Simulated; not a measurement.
BH4OF: molecular dynamics (part 1 of 3)

The run: molecular dynamics of BH4OF. Method and program: RKS LDA/6-31G*.

It belongs to a series of runs on one base structure; here: dynamics from the highest image of the converged band. Figures and captions count atoms from 1; the log counts them from 0 in places.

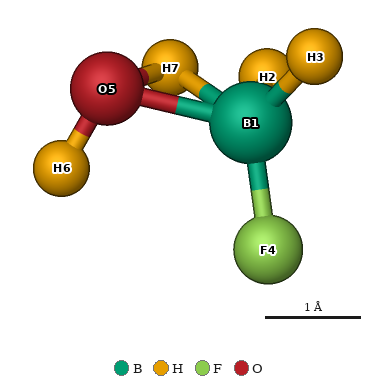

The starting structure (ball-and-stick view, seen at a tilt; atoms are numbered from 1 in the order of the input). Bond lengths as drawn: B–F 1.35 Å, B–H 1.21 to 1.43 Å, B–O 1.55 Å and H–O 0.98 to 1.26 Å.

Summary

- outcome: finished
- mean temperature over the second half: 2085 K
- trajectory: 200 steps, 100 fs
- ensemble: nve
- temperature in the input: 100.0 K
- time step: 0.5 fs
- potential energy (last step): −5466.0087 eV
- mean-field energy (last step): −5466.0087 eV
- largest force (length of the vector) (last step): 2.360 eV/Å
- hardware: 1 thread of Arm Neoverse V1, 24 GiB of memory available, shared host
- wall time: 2.2 min
- peak memory: 0.089 GiB

Remarks

So short a trajectory is not equilibrated.

The input
```yaml
crystal:
  periodic: [false, false, false]
  atoms:
    - { symbol: B, position_ang: [0.027012, -0.242657, 0.024382] }
    - { symbol: H, position_ang: [-0.107566, 0.156334, 1.335729] }
    - { symbol: H, position_ang: [1.013315, 0.308734, -0.401553] }
    - { symbol: F, position_ang: [-1.158447, -0.087412, -0.598974] }
    - { symbol: O, position_ang: [0.280643, -1.733102, 0.387273] }
    - { symbol: H, position_ang: [-0.575665, -2.195058, 0.236081] }
    - { symbol: H, position_ang: [0.042506, -0.894341, 1.301261] }
basis:
  gaussian: { orbitals: "6-31G*" }
hamiltonian:
  xc: lda
md:
  timestep: 0.5
  n_steps: 200
  ensemble: nve
  temperature: 100.0
  initial_velocities: maxwell_boltzmann
  seed: 5774
```

Launched with:
```bash
dft run input.yaml --threads 1 --pin off --max-ram 2048MiB --backend cpu --events-out ev --progress --plain --runs-dir out
```

What the program printed
```
Engine: dft, aarch64-unknown-linux-gnu
Functional definition: SPW92
  exchange = slater_x
  correlation = pw_c
592 factors; their error is unknown
mean field evaluation 1: about -5460.7357 eV, gradient 4.8e1 eV
mean field evaluation 2: about -5448.3574 eV, gradient 9.5e1 eV
mean field evaluation 4: about -5464.6906 eV, gradient 4.9e0 eV
mean field evaluation 8: about -5464.6932 eV, gradient 1.6e-1 eV
mean field -5464.69324313 eV, -200.8237725829 hartree, gradient 2.2e-5 eV, S^2 0.000000; 0 other end points of the search recorded, 0 dependent functions left out
the calculation of the forces begins
reference -5464.69326220 eV, -200.8237732836 hartree; 13, 13 occupied and 40, 40 virtual orbitals, 592 factors
md step     0: t =     0.00 fs  T =   100.0 K  F+E_penalty+E_count = -5464.69324313 eV  E_kin = 0.064630 eV  conserved = -5464.62861313 eV  (24 SCF iters)
these checks for a lower state are left out or cut short: starts, cluster_reference, orbital_swaps, neighbouring_geometries, increment
592 factors; their error is unknown
mean field evaluation 16: about -5464.7270 eV, gradient 4.3e-1 eV
mean field -5464.69216396 eV, -200.8237329243 hartree, gradient 8.4e-6 eV, S^2 0.000000; 0 other end points of the search recorded, 0 dependent functions left out
the calculation of the forces begins
reference -5464.69218303 eV, -200.8237336251 hartree; 13, 13 occupied and 40, 40 virtual orbitals, 592 factors
md step     1: t =     0.50 fs  T =    98.4 K  F+E_penalty+E_count = -5464.69216396 eV  E_kin = 0.063575 eV  conserved = -5464.62858885 eV  (30 SCF iters)
[... from here on the SCF iterations and repeated set-up lines of each step are left out, up to the last step ...]
md step     2: t =     1.00 fs  T =    93.5 K  F+E_penalty+E_count = -5464.68900481 eV  E_kin = 0.060460 eV  conserved = -5464.62854502 eV  (29 SCF iters)
md step     3: t =     1.50 fs  T =    86.5 K  F+E_penalty+E_count = -5464.68441808 eV  E_kin = 0.055926 eV  conserved = -5464.62849215 eV  (30 SCF iters)
md step     4: t =     2.00 fs  T =    78.5 K  F+E_penalty+E_count = -5464.67920669 eV  E_kin = 0.050765 eV  conserved = -5464.62844173 eV  (30 SCF iters)
md step     5: t =     2.50 fs  T =    70.8 K  F+E_penalty+E_count = -5464.67414541 eV  E_kin = 0.045743 eV  conserved = -5464.62840205 eV  (30 SCF iters)
md step     6: t =     3.00 fs  T =    64.2 K  F+E_penalty+E_count = -5464.66985072 eV  E_kin = 0.041475 eV  conserved = -5464.62837550 eV  (30 SCF iters)
md step     7: t =     3.50 fs  T =    59.4 K  F+E_penalty+E_count = -5464.66674005 eV  E_kin = 0.038381 eV  conserved = -5464.62835902 eV  (30 SCF iters)
md step     8: t =     4.00 fs  T =    56.8 K  F+E_penalty+E_count = -5464.66507584 eV  E_kin = 0.036729 eV  conserved = -5464.62834689 eV  (30 SCF iters)
md step     9: t =     4.50 fs  T =    56.8 K  F+E_penalty+E_count = -5464.66505142 eV  E_kin = 0.036717 eV  conserved = -5464.62833450 eV  (30 SCF iters)
md step    10: t =     5.00 fs  T =    59.6 K  F+E_penalty+E_count = -5464.66686308 eV  E_kin = 0.038542 eV  conserved = -5464.62832065 eV  (30 SCF iters)
md step    11: t =     5.50 fs  T =    65.6 K  F+E_penalty+E_count = -5464.67073135 eV  E_kin = 0.042423 eV  conserved = -5464.62830791 eV  (30 SCF iters)
md step    12: t =     6.00 fs  T =    75.1 K  F+E_penalty+E_count = -5464.67686558 eV  E_kin = 0.048564 eV  conserved = -5464.62830113 eV  (30 SCF iters)
md step    13: t =     6.50 fs  T =    88.3 K  F+E_penalty+E_count = -5464.68539362 eV  E_kin = 0.057088 eV  conserved = -5464.62830546 eV  (30 SCF iters)
md step    14: t =     7.00 fs  T =   105.2 K  F+E_penalty+E_count = -5464.69629027 eV  E_kin = 0.067966 eV  conserved = -5464.62832401 eV  (29 SCF iters)
md step    15: t =     7.50 fs  T =   125.3 K  F+E_penalty+E_count = -5464.70934000 eV  E_kin = 0.080984 eV  conserved = -5464.62835620 eV  (29 SCF iters)
md step    16: t =     8.00 fs  T =   148.2 K  F+E_penalty+E_count = -5464.72416159 eV  E_kin = 0.095765 eV  conserved = -5464.62839635 eV  (24 SCF iters)
md step    17: t =     8.50 fs  T =   173.1 K  F+E_penalty+E_count = -5464.74031455 eV  E_kin = 0.111882 eV  conserved = -5464.62843245 eV  (28 SCF iters)
md step    18: t =     9.00 fs  T =   199.7 K  F+E_penalty+E_count = -5464.75749644 eV  E_kin = 0.129049 eV  conserved = -5464.62844728 eV  (29 SCF iters)
md step    19: t =     9.50 fs  T =   228.1 K  F+E_penalty+E_count = -5464.77581449 eV  E_kin = 0.147394 eV  conserved = -5464.62842067 eV  (28 SCF iters)
md step    20: t =    10.00 fs  T =   259.5 K  F+E_penalty+E_count = -5464.79607596 eV  E_kin = 0.167738 eV  conserved = -5464.62833823 eV  (28 SCF iters)
md step    21: t =    10.50 fs  T =   296.7 K  F+E_penalty+E_count = -5464.81996394 eV  E_kin = 0.191759 eV  conserved = -5464.62820468 eV  (27 SCF iters)
md step    22: t =    11.00 fs  T =   343.2 K  F+E_penalty+E_count = -5464.84989773 eV  E_kin = 0.221841 eV  conserved = -5464.62805708 eV  (27 SCF iters)
md step    23: t =    11.50 fs  T =   403.0 K  F+E_penalty+E_count = -5464.88840650 eV  E_kin = 0.260445 eV  conserved = -5464.62796178 eV  (27 SCF iters)
md step    24: t =    12.00 fs  T =   478.3 K  F+E_penalty+E_count = -5464.93709972 eV  E_kin = 0.309117 eV  conserved = -5464.62798271 eV  (26 SCF iters)
md step    25: t =    12.50 fs  T =   568.8 K  F+E_penalty+E_count = -5464.99572300 eV  E_kin = 0.367588 eV  conserved = -5464.62813479 eV  (27 SCF iters)
md step    26: t =    13.00 fs  T =   670.9 K  F+E_penalty+E_count = -5465.06197374 eV  E_kin = 0.433611 eV  conserved = -5464.62836251 eV  (27 SCF iters)
md step    27: t =    13.50 fs  T =   779.5 K  F+E_penalty+E_count = -5465.13236473 eV  E_kin = 0.503794 eV  conserved = -5464.62857087 eV  (27 SCF iters)
md step    28: t =    14.00 fs  T =   889.7 K  F+E_penalty+E_count = -5465.20367963 eV  E_kin = 0.574996 eV  conserved = -5464.62868350 eV  (26 SCF iters)
md step    29: t =    14.50 fs  T =   998.7 K  F+E_penalty+E_count = -5465.27415998 eV  E_kin = 0.645478 eV  conserved = -5464.62868247 eV  (26 SCF iters)
md step    30: t =    15.00 fs  T =  1106.6 K  F+E_penalty+E_count = -5465.34382018 eV  E_kin = 0.715213 eV  conserved = -5464.62860751 eV  (26 SCF iters)
md step    31: t =    15.50 fs  T =  1215.1 K  F+E_penalty+E_count = -5465.41386959 eV  E_kin = 0.785340 eV  conserved = -5464.62852943 eV  (26 SCF iters)
md step    32: t =    16.00 fs  T =  1326.2 K  F+E_penalty+E_count = -5465.48562529 eV  E_kin = 0.857104 eV  conserved = -5464.62852118 eV  (26 SCF iters)
md step    33: t =    16.50 fs  T =  1440.1 K  F+E_penalty+E_count = -5465.55937988 eV  E_kin = 0.930747 eV  conserved = -5464.62863291 eV  (26 SCF iters)
md step    34: t =    17.00 fs  T =  1554.6 K  F+E_penalty+E_count = -5465.63361907 eV  E_kin = 1.004745 eV  conserved = -5464.62887398 eV  (24 SCF iters)
md step    35: t =    17.50 fs  T =  1664.4 K  F+E_penalty+E_count = -5465.70490004 eV  E_kin = 1.075704 eV  conserved = -5464.62919576 eV  (26 SCF iters)
md step    36: t =    18.00 fs  T =  1762.6 K  F+E_penalty+E_count = -5465.76864428 eV  E_kin = 1.139159 eV  conserved = -5464.62948573 eV  (26 SCF iters)
md step    37: t =    18.50 fs  T =  1843.2 K  F+E_penalty+E_count = -5465.82088540 eV  E_kin = 1.191286 eV  conserved = -5464.62959919 eV  (26 SCF iters)
md step    38: t =    19.00 fs  T =  1904.6 K  F+E_penalty+E_count = -5465.86042032 eV  E_kin = 1.230971 eV  conserved = -5464.62944960 eV  (26 SCF iters)
md step    39: t =    19.50 fs  T =  1950.9 K  F+E_penalty+E_count = -5465.88995784 eV  E_kin = 1.260836 eV  conserved = -5464.62912163 eV  (26 SCF iters)
md step    40: t =    20.00 fs  T =  1989.5 K  F+E_penalty+E_count = -5465.91469635 eV  E_kin = 1.285830 eV  conserved = -5464.62886656 eV  (26 SCF iters)
md step    41: t =    20.50 fs  T =  2026.4 K  F+E_penalty+E_count = -5465.93857459 eV  E_kin = 1.309679 eV  conserved = -5464.62889600 eV  (26 SCF iters)
md step    42: t =    21.00 fs  T =  2061.1 K  F+E_penalty+E_count = -5465.96122199 eV  E_kin = 1.332059 eV  conserved = -5464.62916330 eV  (26 SCF iters)
md step    43: t =    21.50 fs  T =  2087.6 K  F+E_penalty+E_count = -5465.97864913 eV  E_kin = 1.349234 eV  conserved = -5464.62941562 eV  (26 SCF iters)
md step    44: t =    22.00 fs  T =  2100.4 K  F+E_penalty+E_count = -5465.98696041 eV  E_kin = 1.357517 eV  conserved = -5464.62944335 eV  (26 SCF iters)
md step    45: t =    22.50 fs  T =  2098.6 K  F+E_penalty+E_count = -5465.98555958 eV  E_kin = 1.356334 eV  conserved = -5464.62922526 eV  (26 SCF iters)
md step    46: t =    23.00 fs  T =  2086.9 K  F+E_penalty+E_count = -5465.97762151 eV  E_kin = 1.348740 eV  conserved = -5464.62888110 eV  (26 SCF iters)
md step    47: t =    23.50 fs  T =  2073.0 K  F+E_penalty+E_count = -5465.96835417 eV  E_kin = 1.339793 eV  conserved = -5464.62856152 eV  (26 SCF iters)
md step    48: t =    24.00 fs  T =  2064.5 K  F+E_penalty+E_count = -5465.96265940 eV  E_kin = 1.334281 eV  conserved = -5464.62837858 eV  (26 SCF iters)
md step    49: t =    24.50 fs  T =  2065.5 K  F+E_penalty+E_count = -5465.96332328 eV  E_kin = 1.334939 eV  conserved = -5464.62838469 eV  (26 SCF iters)
md step    50: t =    25.00 fs  T =  2075.8 K  F+E_penalty+E_count = -5465.97015485 eV  E_kin = 1.341585 eV  conserved = -5464.62856956 eV  (26 SCF iters)
md step    51: t =    25.50 fs  T =  2090.8 K  F+E_penalty+E_count = -5465.98016660 eV  E_kin = 1.351309 eV  conserved = -5464.62885797 eV  (26 SCF iters)
md step    52: t =    26.00 fs  T =  2103.8 K  F+E_penalty+E_count = -5465.98881951 eV  E_kin = 1.359705 eV  conserved = -5464.62911434 eV  (26 SCF iters)
md step    53: t =    26.50 fs  T =  2108.9 K  F+E_penalty+E_count = -5465.99217500 eV  E_kin = 1.362989 eV  conserved = -5464.62918641 eV  (24 SCF iters)
md step    54: t =    27.00 fs  T =  2104.6 K  F+E_penalty+E_count = -5465.98919596 eV  E_kin = 1.360190 eV  conserved = -5464.62900549 eV  (26 SCF iters)
md step    55: t =    27.50 fs  T =  2094.9 K  F+E_penalty+E_count = -5465.98265458 eV  E_kin = 1.353966 eV  conserved = -5464.62868846 eV  (26 SCF iters)
md step    56: t =    28.00 fs  T =  2086.9 K  F+E_penalty+E_count = -5465.97725939 eV  E_kin = 1.348764 eV  conserved = -5464.62849562 eV  (27 SCF iters)
md step    57: t =    28.50 fs  T =  2084.5 K  F+E_penalty+E_count = -5465.97579253 eV  E_kin = 1.347193 eV  conserved = -5464.62859947 eV  (28 SCF iters)
md step    58: t =    29.00 fs  T =  2085.3 K  F+E_penalty+E_count = -5465.97661244 eV  E_kin = 1.347710 eV  conserved = -5464.62890253 eV  (27 SCF iters)
md step    59: t =    29.50 fs  T =  2082.5 K  F+E_penalty+E_count = -5465.97505633 eV  E_kin = 1.345912 eV  conserved = -5464.62914438 eV  (26 SCF iters)
md step    60: t =    30.00 fs  T =  2070.4 K  F+E_penalty+E_count = -5465.96726909 eV  E_kin = 1.338120 eV  conserved = -5464.62914957 eV  (26 SCF iters)
md step    61: t =    30.50 fs  T =  2048.6 K  F+E_penalty+E_count = -5465.95292693 eV  E_kin = 1.323998 eV  conserved = -5464.62892921 eV  (27 SCF iters)
md step    62: t =    31.00 fs  T =  2021.7 K  F+E_penalty+E_count = -5465.93522084 eV  E_kin = 1.306612 eV  conserved = -5464.62860934 eV  (28 SCF iters)
md step    63: t =    31.50 fs  T =  1997.0 K  F+E_penalty+E_count = -5465.91899917 eV  E_kin = 1.290672 eV  conserved = -5464.62832699 eV  (27 SCF iters)
md step    64: t =    32.00 fs  T =  1981.2 K  F+E_penalty+E_count = -5465.90861764 eV  E_kin = 1.280441 eV  conserved = -5464.62817623 eV  (27 SCF iters)
md step    65: t =    32.50 fs  T =  1977.7 K  F+E_penalty+E_count = -5465.90640396 eV  E_kin = 1.278207 eV  conserved = -5464.62819651 eV  (27 SCF iters)
md step    66: t =    33.00 fs  T =  1986.1 K  F+E_penalty+E_count = -5465.91200381 eV  E_kin = 1.283632 eV  conserved = -5464.62837168 eV  (28 SCF iters)
md step    67: t =    33.50 fs  T =  2002.2 K  F+E_penalty+E_count = -5465.92265926 eV  E_kin = 1.294033 eV  conserved = -5464.62862613 eV  (27 SCF iters)
md step    68: t =    34.00 fs  T =  2020.1 K  F+E_penalty+E_count = -5465.93445264 eV  E_kin = 1.305622 eV  conserved = -5464.62883056 eV  (27 SCF iters)
md step    69: t =    34.50 fs  T =  2035.4 K  F+E_penalty+E_count = -5465.94434308 eV  E_kin = 1.315493 eV  conserved = -5464.62884976 eV  (27 SCF iters)
md step    70: t =    35.00 fs  T =  2047.9 K  F+E_penalty+E_count = -5465.95217615 eV  E_kin = 1.323530 eV  conserved = -5464.62864595 eV  (27 SCF iters)
md step    71: t =    35.50 fs  T =  2062.1 K  F+E_penalty+E_count = -5465.96110742 eV  E_kin = 1.332741 eV  conserved = -5464.62836690 eV  (23 SCF iters)
md step    72: t =    36.00 fs  T =  2084.2 K  F+E_penalty+E_count = -5465.97528609 eV  E_kin = 1.347015 eV  conserved = -5464.62827111 eV  (27 SCF iters)
md step    73: t =    36.50 fs  T =  2116.0 K  F+E_penalty+E_count = -5465.99604580 eV  E_kin = 1.367560 eV  conserved = -5464.62848553 eV  (27 SCF iters)
md step    74: t =    37.00 fs  T =  2152.6 K  F+E_penalty+E_count = -5466.02008058 eV  E_kin = 1.391216 eV  conserved = -5464.62886431 eV  (27 SCF iters)
md step    75: t =    37.50 fs  T =  2185.4 K  F+E_penalty+E_count = -5466.04155770 eV  E_kin = 1.412416 eV  conserved = -5464.62914200 eV  (26 SCF iters)
md step    76: t =    38.00 fs  T =  2207.8 K  F+E_penalty+E_count = -5466.05604748 eV  E_kin = 1.426873 eV  conserved = -5464.62917492 eV  (26 SCF iters)
md step    77: t =    38.50 fs  T =  2218.5 K  F+E_penalty+E_count = -5466.06279484 eV  E_kin = 1.433788 eV  conserved = -5464.62900693 eV  (26 SCF iters)
md step    78: t =    39.00 fs  T =  2221.0 K  F+E_penalty+E_count = -5466.06420576 eV  E_kin = 1.435430 eV  conserved = -5464.62877604 eV  (26 SCF iters)
md step    79: t =    39.50 fs  T =  2220.6 K  F+E_penalty+E_count = -5466.06379406 eV  E_kin = 1.435185 eV  conserved = -5464.62860932 eV  (26 SCF iters)
md step    80: t =    40.00 fs  T =  2221.3 K  F+E_penalty+E_count = -5466.06417329 eV  E_kin = 1.435596 eV  conserved = -5464.62857724 eV  (26 SCF iters)
md step    81: t =    40.50 fs  T =  2223.7 K  F+E_penalty+E_count = -5466.06588403 eV  E_kin = 1.437193 eV  conserved = -5464.62869131 eV  (26 SCF iters)
md step    82: t =    41.00 fs  T =  2225.4 K  F+E_penalty+E_count = -5466.06718286 eV  E_kin = 1.438273 eV  conserved = -5464.62890976 eV  (26 SCF iters)
md step    83: t =    41.50 fs  T =  2221.2 K  F+E_penalty+E_count = -5466.06472817 eV  E_kin = 1.435589 eV  conserved = -5464.62913917 eV  (26 SCF iters)
md step    84: t =    42.00 fs  T =  2206.2 K  F+E_penalty+E_count = -5466.05509993 eV  E_kin = 1.425853 eV  conserved = -5464.62924693 eV  (26 SCF iters)
md step    85: t =    42.50 fs  T =  2178.2 K  F+E_penalty+E_count = -5466.03687202 eV  E_kin = 1.407755 eV  conserved = -5464.62911741 eV  (26 SCF iters)
md step    86: t =    43.00 fs  T =  2140.7 K  F+E_penalty+E_count = -5466.01229271 eV  E_kin = 1.383534 eV  conserved = -5464.62875843 eV  (27 SCF iters)
md step    87: t =    43.50 fs  T =  2102.2 K  F+E_penalty+E_count = -5465.98700120 eV  E_kin = 1.358633 eV  conserved = -5464.62836801 eV  (27 SCF iters)
md step    88: t =    44.00 fs  T =  2071.4 K  F+E_penalty+E_count = -5465.96696635 eV  E_kin = 1.338748 eV  conserved = -5464.62821834 eV  (27 SCF iters)
md step    89: t =    44.50 fs  T =  2051.8 K  F+E_penalty+E_count = -5465.95448269 eV  E_kin = 1.326082 eV  conserved = -5464.62840051 eV  (23 SCF iters)
md step    90: t =    45.00 fs  T =  2039.5 K  F+E_penalty+E_count = -5465.94685556 eV  E_kin = 1.318127 eV  conserved = -5464.62872828 eV  (27 SCF iters)
md step    91: t =    45.50 fs  T =  2027.2 K  F+E_penalty+E_count = -5465.93910785 eV  E_kin = 1.310176 eV  conserved = -5464.62893176 eV  (27 SCF iters)
md step    92: t =    46.00 fs  T =  2010.1 K  F+E_penalty+E_count = -5465.92799690 eV  E_kin = 1.299107 eV  conserved = -5464.62888959 eV  (27 SCF iters)
md step    93: t =    46.50 fs  T =  1988.7 K  F+E_penalty+E_count = -5465.91397324 eV  E_kin = 1.285309 eV  conserved = -5464.62866472 eV  (27 SCF iters)
md step    94: t =    47.00 fs  T =  1968.1 K  F+E_penalty+E_count = -5465.90037030 eV  E_kin = 1.271969 eV  conserved = -5464.62840085 eV  (27 SCF iters)
md step    95: t =    47.50 fs  T =  1954.2 K  F+E_penalty+E_count = -5465.89123397 eV  E_kin = 1.263008 eV  conserved = -5464.62822558 eV  (27 SCF iters)
md step    96: t =    48.00 fs  T =  1951.2 K  F+E_penalty+E_count = -5465.88929701 eV  E_kin = 1.261088 eV  conserved = -5464.62820882 eV  (27 SCF iters)
md step    97: t =    48.50 fs  T =  1959.6 K  F+E_penalty+E_count = -5465.89482656 eV  E_kin = 1.266469 eV  conserved = -5464.62835739 eV  (27 SCF iters)
md step    98: t =    49.00 fs  T =  1975.7 K  F+E_penalty+E_count = -5465.90549673 eV  E_kin = 1.276878 eV  conserved = -5464.62861920 eV  (27 SCF iters)
md step    99: t =    49.50 fs  T =  1993.4 K  F+E_penalty+E_count = -5465.91725012 eV  E_kin = 1.288364 eV  conserved = -5464.62888618 eV  (27 SCF iters)
md step   100: t =    50.00 fs  T =  2006.8 K  F+E_penalty+E_count = -5465.92604382 eV  E_kin = 1.297026 eV  conserved = -5464.62901747 eV  (26 SCF iters)
md step   101: t =    50.50 fs  T =  2013.2 K  F+E_penalty+E_count = -5465.93003802 eV  E_kin = 1.301129 eV  conserved = -5464.62890873 eV  (27 SCF iters)
md step   102: t =    51.00 fs  T =  2015.3 K  F+E_penalty+E_count = -5465.93108712 eV  E_kin = 1.302485 eV  conserved = -5464.62860214 eV  (27 SCF iters)
md step   103: t =    51.50 fs  T =  2020.1 K  F+E_penalty+E_count = -5465.93394705 eV  E_kin = 1.305621 eV  conserved = -5464.62832567 eV  (27 SCF iters)
md step   104: t =    52.00 fs  T =  2033.8 K  F+E_penalty+E_count = -5465.94280494 eV  E_kin = 1.314470 eV  conserved = -5464.62833480 eV  (27 SCF iters)
md step   105: t =    52.50 fs  T =  2056.1 K  F+E_penalty+E_count = -5465.95754494 eV  E_kin = 1.328886 eV  conserved = -5464.62865900 eV  (26 SCF iters)
```
